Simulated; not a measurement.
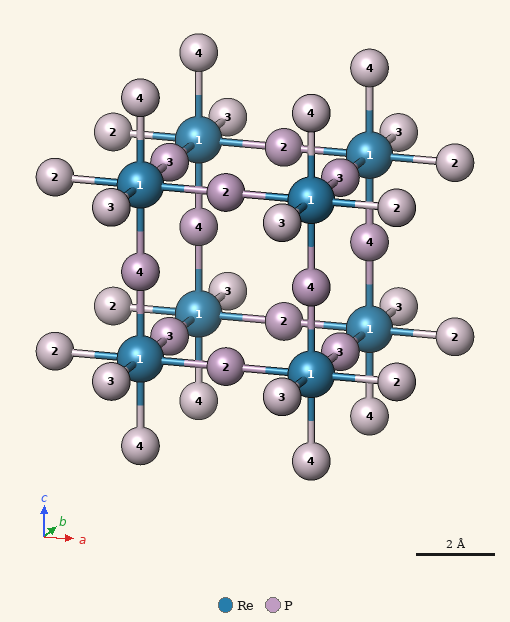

*The structure (ball-and-stick view of the cell of the calculation, seen slightly off an axis; neighbours outside the cell are drawn fainter; atoms are numbered from 1 in the order of the input).*

Near neighbours in the crystal (not all of them lie inside the picture): Re has 6 P at 2.32 Å; P has 2 Re at 2.32 Å.

**ReP₃: single-point calculation**

- system: ReP₃ (Pm-3m, 4 atoms in the cell)
- method: DFT, PBE, plane waves, norm-conserving potentials, no spin polarisation

The structure was made by swapping elements on the sites of another compound; it need not be a known phase. Figures and captions count atoms from 1; the log counts them from 0 in places.

The input:
```yaml
crystal:
  lattice:
    - [4.649267964, 0.0, 0.0]
    - [0.0, 4.649267964, 0.0]
    - [0.0, 0.0, 4.649267964]
  atoms:
    - { symbol: Re, position: [0.0, 0.0, 0.0] }
    - { symbol: P, position: [0.5, 0.0, 0.0] }
    - { symbol: P, position: [0.0, 0.5, 0.0] }
    - { symbol: P, position: [0.0, 0.0, 0.5] }
kpoints:
  mp_grid: { grid: [10, 10, 10] }
hamiltonian:
  xc: pbe
  pseudopotentials: { kind: nc }
scf:
  occupations: { method: gaussian, width: 0.1 }
  eigensolver: { kind: davidson }
output:
  forces: true
  eigenvalues: true
  stress: true
```

Machine: 1 thread of Arm Neoverse V1, 24 GiB of memory available, shared host.

Launch command:
```bash
dft run input.yaml --threads 1 --pin off --max-ram 2560MiB --backend cpu --events-out ev --progress --plain --runs-dir out
```

Log:
```
Engine: dft, aarch64-unknown-linux-gnu
Pseudopotentials: kind: nc
Pseudopotential: Re, nc, valence charge 15, recommended cutoff 979.609905 eV (normal), Re.nc.paw
Pseudopotential: P, nc, valence charge 5, recommended cutoff 598.650497 eV (normal), P.nc.paw
Functional definition: PBE
  parameter kappa = 0.804
  parameter beta = 0.06672455060314922
  exchange = pbe_x(kappa = kappa, mu = beta*pi^2/3)
  correlation = pbe_c(beta = beta)
Crystal: 4 atoms, lattice volume = 100.497 Å³
Basis set: ecut = 979.609905 eV, 6979 PW (Γ), exchange–correlation on 96×96×96 points (8 copies of the dense FFT grid, shifted against one another)
Bands: 19, of which v1, the nominal top of the filled ones, is band 15 counted from 1 (14 counted from 0)
Symmetry: 48 space group operations
Space group: Pm-3m (ITA 221), of the structure as read, at distance tolerance 4.6e-5 Å
k-points: 56 of 1000
Non-local potential: Re, projectors of the file, l = 0: 2, l = 1: 2, l = 2: 2, l = 3: 2
Non-local potential: P, projectors of the file, l = 0: 2, l = 1: 2, l = 2: 2
Initial density: superposition of atomic densities (chi_scale 0.1, normalization cell, long waves kept (reshape's long-wave potential 0.00 eV rms))
Initial wavefunctions: pseudopotential atomic-orbital guess
Functional: x = pbe(κ = 0.804, μ = 0.2195149727645171), c = pbe(β = 0.06672455060314922)
SCF iter   1: F=—  HF=-2922.088807 eV  |F-HF|=—  |Δ(HF+E_count)|=         —  Δρ=4.08e-2  dr2=3.35e0  ethr=1.00e-1  ⟨swp⟩=3.5  Hψ=3134  notcnv=0
preconditioner: auto → LDOS  [metal: Δε(μ)=0.025 eV  Ē_g=6.652 eV  σ=0.100 eV  W_gap=0.14  n_scr=18 (ndim 8)  ℏωp=17.4 eV  f_vac=0.067  D(μ)=3.56/eV (n_scr^D=26)  β→1.0]
iter 2 solved again at ethr=2.44e-4 eV; its pass at ethr=1.12e-2 eV (dr2=7.31e-2 eV) is discarded
SCF iter   2: F=—  HF=-2921.416669 eV  |F-HF|=—  |Δ(HF+E_count)|=   6.72e-1  Δρ=9.79e-3  dr2=8.66e-2  ethr=2.44e-4  ⟨swp⟩=4.9  Hψ=5859  notcnv=0  defer=1
SCF iter   3: F=—  HF=-2921.398226 eV  |F-HF|=—  |Δ(HF+E_count)|=   1.84e-2  Δρ=1.88e-3  dr2=4.07e-3  ethr=2.44e-4  ⟨swp⟩=3.1  Hψ=2223  notcnv=0  defer=1
SCF iter   4: F=—  HF=-2921.398460 eV  |F-HF|=—  |Δ(HF+E_count)|=   2.34e-4  Δρ=4.77e-4  dr2=2.07e-4  ethr=1.36e-5  ⟨swp⟩=3.9  Hψ=2585  notcnv=0  defer=1
SCF iter   5: F=—  HF=-2921.398614 eV  |F-HF|=—  |Δ(HF+E_count)|=   1.54e-4  Δρ=1.17e-4  dr2=1.58e-5  ethr=6.90e-7  ⟨swp⟩=3.6  Hψ=2581  notcnv=0  defer=1
SCF iter   6: F=—  HF=-2921.398612 eV  |F-HF|=—  |Δ(HF+E_count)|=   1.53e-6  Δρ=1.54e-5  dr2=3.36e-7  ethr=5.27e-8  ⟨swp⟩=3.7  Hψ=2349  notcnv=0  defer=1
SCF iter   7: F=-2921.398612 eV  HF=-2921.398612 eV  |F-HF|=4.41e-8  |Δ(HF+E_count)|=   1.90e-7  Δρ=6.17e-6  dr2=5.48e-8  ethr=1.12e-9  ⟨swp⟩=5.1  Hψ=3277  notcnv=0  defer=1
the search or the solves at the SCF's close seem to have found levels that the self-consistency loop had missed (the run counts 1). By its estimate they hold under 1e-12 electrons; where the run keeps them, the occupations were computed again with them
SCF 1 converged in 7 iterations: F = -2921.398612 eV  dr2 = 5.48e-8
  Residual-converged pass: ⟨swp⟩=4.6  Hψ=3483  notcnv=0  max |occ|·‖R‖ = 6.6e-6 eV (tolerance 6.7e-6 eV)  dr2=5.50e-8  max |Δocc| = 4.2e-9
SCF converged after 7 iterations
Free energy (F): -2921.398612 eV
Harris-Foulkes:  -2921.398612 eV  (|F-HF|=4.41e-8)
Internal energy: -2921.375471 eV  (E = F + TS)
E sigma→0 (E₀):  -2921.387042 eV
Entropy (-TS):   -0.023141 eV (-5.785 meV/atom)
Fermi energy:    6.468753 eV
--- Per-component energies (eV) ---
  E_band       = -343.044798
  E_kinetic    = 845.669739
  E_local      = -2765.823214  (includes V_loc(G=0)·N_el)
  E_nonlocal   = 206.751920
  E_hartree    = 945.939539
  E_xc         = -633.602621
  E_vxc        = -521.509165  (∫ρ·V_xc dr)
  E_ewald      = -1520.310834
  E_smearing   = -0.023141  (= −TS)
  E_closure    = 0.000000  (closes the sum)
  Σ components = -2921.398612   (vs F -2921.398612, Δ=0.00e0)
--- Forces (eV/Å), atoms counted from 1 ---
  atom   1  Re     0.00000000     0.00000000     0.00000000
  atom   2  P      0.00000000    -0.00000000     0.00000000
  atom   3  P      0.00000000    -0.00000000    -0.00000000
  atom   4  P      0.00000000     0.00000000     0.00000000
  max |Σ_I F_I| component: 2.83e-30 eV/Å
--- Stress (GPa, compression-positive) ---
        0.102760      -0.000000       0.000000
        0.000000       0.102760       0.000000
        0.000000       0.000000       0.102760
  P = ⅓ Tr σ = 0.1028 GPa (1.028 kbar)
--- Band table (eV; the first three rows and the last of 56) ---
  k-point 0: bands = ["-74.4470", "-36.3698", "-36.3698", "-36.3698", "-6.1815", "-3.8184", "-3.8184", "2.6583", "2.6583", "2.6583", "3.8508", "3.8508", "3.8508", "6.2519", "6.2519", "6.2519", "7.0228", "7.0228", "7.3668"]
  k-point 1: bands = ["-74.4470", "-36.3702", "-36.3698", "-36.3698", "-6.1292", "-3.8132", "-3.8079", "2.4120", "2.6497", "2.6497", "3.7648", "3.7648", "3.8544", "6.1563", "6.3882", "6.3899", "6.3899", "7.0441", "7.4108"]
  k-point 2: bands = ["-74.4470", "-36.3713", "-36.3698", "-36.3698", "-5.9851", "-3.7996", "-3.7801", "1.8237", "2.6228", "2.6228", "3.5836", "3.5836", "3.8638", "5.7313", "5.9360", "6.6733", "6.6733", "7.0817", "7.5763"]
  k-point 55: bands = ["-74.4469", "-36.3739", "-36.3739", "-36.3739", "-3.4039", "-3.4039", "-3.4039", "-0.9019", "0.9061", "0.9061", "1.2298", "1.2298", "1.2298", "7.8736", "7.8736", "7.8736", "8.3367", "8.3367", "8.3367"]
```

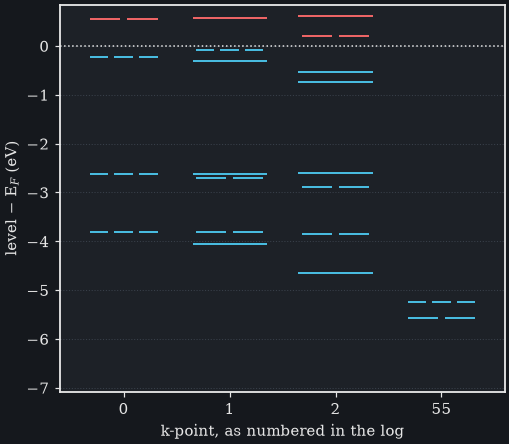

*Kohn–Sham levels near the Fermi level (dotted) at the few k-points that the log prints; levels within 0.02 eV of each other stand side by side.*

The system is metallic on the full mesh.

Summary:

| quantity | value |
| --- | --- |
| outcome | converged |
| space group (tolerance 0.01 Å) | Pm-3m (221) |
| electrons treated | 30 |
| free energy | −2921.3986 eV |
| Fermi energy | 6.469 eV |
| gap on the k-point mesh | none (metallic) |
| pressure | 0.10 GPa |
| largest force (length of the vector) | under 0.001 eV/Å |
| wall time | 23 s |
| peak memory | 0.5 GiB |

Notes:

Settings chosen away from the usual ones: scf.eigensolver.kind set to davidson; hamiltonian.pseudopotentials set to {"kind": "nc"}; basis.ecutwfc removed. Spin–orbit coupling is left out, which matters for Re.
